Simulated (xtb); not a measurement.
# Run report: C$_{2}$H$_{4}$BFOS, frequency calculation (part 1 of 2)

C$_{2}$H$_{4}$BFOS, SMILES CC1(S)OB1F, computed with GFN1-xTB (xtb 6.7.1 later snapshot).

The geometry was optimised with GFN1-xTB.

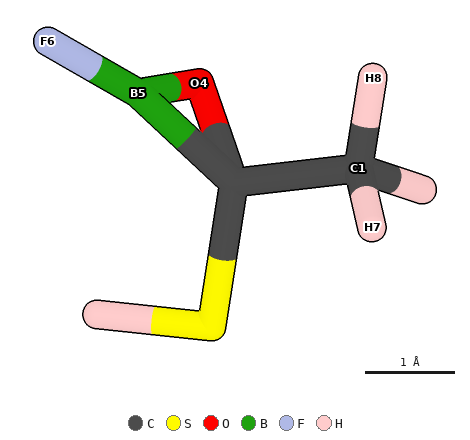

*The structure as given in the input (stick view, seen at a tilt; atoms are numbered from 1 in the order of the input).*

## Input file (mol.coord)
```
$coord
     -0.662008855979     -1.570173436952     -1.903256563678  c
      0.237387395775     -0.011168281397      0.310519796799  c
      2.302933639036     -1.793104427874      2.300023460805  s
     -1.964389203810      1.211749082894      1.728608075240  o
     -0.290110754653      2.751800285419      0.633625169587  b
      0.119071643113      5.193893356273      0.424451384852  f
      0.942538699180     -2.021421138251     -3.113304893060  h
     -2.053697660460     -0.515347211447     -2.993345078668  h
     -1.518621708272     -3.327127404061     -1.249997139656  h
      2.886953497852      0.080899175395      3.862694685041  h
$end
```

## File xtb.inp
```
$chrg 0
$spin 0
$thermo
   temp=273.15,323.15,373.15,423.15
   sthr=1
$end
```

Machine: 1 thread of Arm Neoverse N1, 54 GiB of memory available, shared host.

Launched with:
```bash
xtb -I xtb.inp --gfn 1 --hess --parallel 1 -- mol.coord > out.txt 2> xtb.err
```

## Log
```
* xtb version 6.7.1
   ID    Z sym.   atoms
    1    6 c      1, 2
    2   16 s      3
    3    8 o      4
    4    5 b      5
    5    9 f      6
    6    1 h      7-10

           -------------------------------------------------
          |                Calculation Setup                |
           -------------------------------------------------

          program call               : xtb -I xtb.inp --gfn 1 --hess --parallel 1 -- mol.coord
          coordinate file            : mol.coord
          omp threads                :                     1

           -------------------------------------------------
          |                 G F N 1 - x T B                 |
           -------------------------------------------------

      * Hamiltonian:
        H0-scaling (s, p, d)           1.850000    2.250000    2.000000
        zeta-weighting                 0.000000
      * Dispersion:
        s8                             2.400000
        a1                             0.630000
        a2                             5.000000
        s9                             0.000000
      * Repulsion:
        kExp                           1.500000
        rExp                           1.000000
      * Coulomb:
        alpha                          2.000000
        third order                    atomic
        anisotropic                    false
      * Halogen bond correction:
        rad-scale                      1.300000
        damping                        0.440000

          ...................................................
          :                      SETUP                      :
          :.................................................:
          :  # basis functions                  38          :
          :  # atomic orbitals                  37          :
          :  # shells                           21          :
          :  # electrons                        34          :
          :  # halogen bonds                     0          :
          :  max. iterations                   250          :
          :  Hamiltonian                  GFN1-xTB          :
          :  restarted?                      false          :
          :  GBSA solvation                  false          :
          :  PC potential                    false          :
          :  electronic temp.          300.0000000     K    :
          :  accuracy                    1.0000000          :
          :  -> integral cutoff          0.2500000E+02      :
          :  -> integral neglect         0.1000000E-07      :
          :  -> SCF convergence          0.1000000E-05 Eh   :
          :  -> wf. convergence          0.2000000E-04 e    :
          :  Broyden damping             0.4000000          :
          :  net charge                          0          :
          :  unpaired electrons                  0          :
          ...................................................

 iter      E             dE          RMSdq      gap      omega  full diag
   1    -21.3925365 -0.213925E+02  0.813E+00    5.70       0.0  T
   2    -21.5099078 -0.117371E+00  0.472E+00    5.26       1.0  T
   3    -21.5104288 -0.520966E-03  0.154E+00    4.90       1.0  T
   4    -21.5118263 -0.139753E-02  0.216E-01    5.06       1.0  T
   5    -21.5121249 -0.298526E-03  0.500E-02    5.03       1.0  T
   6    -21.5121333 -0.846597E-05  0.771E-03    5.04       4.1  T
   7    -21.5121336 -0.243907E-06  0.125E-03    5.04      25.3  T
   8    -21.5121336 -0.501160E-08  0.316E-04    5.04     100.1  T
   9    -21.5121336 -0.817796E-09  0.142E-04    5.04     222.6  T
  10    -21.5121336 -0.186823E-09  0.590E-05    5.04     535.8  T

   *** convergence criteria satisfied after 10 iterations ***

         #    Occupation            Energy/Eh            Energy/eV
      -------------------------------------------------------------
         1        2.0000           -0.8732940             -23.7635
       ...           ...                  ...                  ...
        11        2.0000           -0.5604098             -15.2495
        12        2.0000           -0.5396990             -14.6860
        13        2.0000           -0.5204100             -14.1611
        14        2.0000           -0.5175323             -14.0828
        15        2.0000           -0.4871474             -13.2560
        16        2.0000           -0.4575158             -12.4496
        17        2.0000           -0.4094582             -11.1419 (HOMO)
        18                         -0.2241543              -6.0995 (LUMO)
        19                         -0.1823902              -4.9631
        20                         -0.1443336              -3.9275
        21                         -0.1406346              -3.8269
        22                         -0.1266616              -3.4466
       ...                                ...                  ...
        37                          0.8874919              24.1499
      -------------------------------------------------------------
                  HL-Gap            0.1853039 Eh            5.0424 eV
             Fermi-level           -0.3168062 Eh           -8.6207 eV

 SCC (total)                   0 d,  0 h,  0 min,  0.012 sec
 SCC setup                      ...        0 min,  0.000 sec (  0.924%)
 Dispersion                     ...        0 min,  0.000 sec (  0.595%)
 classical contributions        ...        0 min,  0.000 sec (  0.096%)
 integral evaluation            ...        0 min,  0.003 sec ( 21.858%)
 iterations                     ...        0 min,  0.004 sec ( 34.652%)
 molecular gradient             ...        0 min,  0.005 sec ( 39.781%)
 printout                       ...        0 min,  0.000 sec (  1.970%)

         :::::::::::::::::::::::::::::::::::::::::::::::::::::
         ::                     SUMMARY                     ::
         :::::::::::::::::::::::::::::::::::::::::::::::::::::
         :: total energy             -21.361375476410 Eh    ::
         :: gradient norm              0.000068160061 Eh/a0 ::
         :: HOMO-LUMO gap              5.042374891690 eV    ::
         ::.................................................::
         :: SCC energy               -21.512133571168 Eh    ::
         :: -> electrostatic           0.062160014015 Eh    ::
         :: repulsion energy           0.154163658460 Eh    ::
         :: dispersion energy         -0.003405563703 Eh    ::
         :: halogen bond corr.         0.000000000000 Eh    ::
         :: add. restraining           0.000000000000 Eh    ::
         :: total charge              -0.000000000000 e     ::
         :::::::::::::::::::::::::::::::::::::::::::::::::::::

           -------------------------------------------------
          |                Numerical Hessian                |
           -------------------------------------------------
step length          :   0.00500
SCC accuracy         :   0.30000
Hessian scale factor :   1.00000
frozen atoms in %    :   0.00000    0
RMS gradient         :   0.00007
estimated CPU  time      0.01 min

writing file <hessian>, containing the non-mass-weighted Hessian matrix in atomic units (Eₕ/Bohr²).

 projected vibrational frequencies (cm⁻¹)
eigval :       -0.00    -0.00     0.00     0.00     0.00     0.00
eigval :      119.19   135.91   153.67   233.15   281.48   338.55
eigval :      427.56   487.13   592.82   624.81   865.42   892.47
eigval :     1022.79  1083.26  1120.73  1250.68  1376.20  1455.45
eigval :     1461.56  1682.13  2635.63  3034.00  3077.64  3090.37
           -------------------------------------------------
          |                Property Printout                |
           -------------------------------------------------

    * Orbital Energies and Occupations

         #    Occupation            Energy/Eh            Energy/eV
      -------------------------------------------------------------
         1        2.0000           -0.8732940             -23.7635
       ...           ...                  ...                  ...
         5        2.0000           -0.6441380             -17.5279
         6        2.0000           -0.6275113             -17.0755
         7        2.0000           -0.5959989             -16.2180
         8        2.0000           -0.5833725             -15.8744
         9        2.0000           -0.5778819             -15.7250
        10        2.0000           -0.5674805             -15.4419
        11        2.0000           -0.5604096             -15.2495
        12        2.0000           -0.5396988             -14.6860
        13        2.0000           -0.5204098             -14.1611
        14        2.0000           -0.5175321             -14.0828
        15        2.0000           -0.4871470             -13.2559
        16        2.0000           -0.4575158             -12.4496
        17        2.0000           -0.4094581             -11.1419 (HOMO)
        18                         -0.2241551              -6.0996 (LUMO)
        19                         -0.1823901              -4.9631
        20                         -0.1443336              -3.9275
        21                         -0.1406345              -3.8269
        22                         -0.1266615              -3.4466
        23                         -0.0800035              -2.1770
        24                         -0.0760805              -2.0703
        25                         -0.0658667              -1.7923
        26                         -0.0404889              -1.1018
        27                         -0.0366186              -0.9964
        28                         -0.0051394              -0.1398
       ...                                ...                  ...
        37                          0.8874910              24.1499
      -------------------------------------------------------------
                  HL-Gap            0.1853030 Eh            5.0424 eV
             Fermi-level           -0.3168066 Eh           -8.6207 eV

  Mulliken/CM5 charges         n(s)   n(p)   n(d)
     1     -0.09194 -0.22855   1.011  3.081  0.000
     2      0.15959  0.24926   1.078  2.762  0.000
     3     -0.17526 -0.25329   1.913  4.265 -0.003
     4     -0.47515 -0.46875   1.735  4.740  0.000
     5      0.58292  0.40956   0.782  1.635  0.000
     6     -0.27134 -0.21670   1.803  5.469  0.000
     7      0.03696  0.09050   0.963  0.000  0.000
     8      0.04364  0.09990   0.956  0.000  0.000
     9      0.05329  0.10776   0.947  0.000  0.000
    10      0.13728  0.21031   0.863  0.000  0.000

Wiberg/Mayer (AO) data.
largest (>0.10) Wiberg bond orders for each atom

 ---------------------------------------------------------------------------
     #   Z sym  total        # sym  WBO       # sym  WBO       # sym  WBO
```
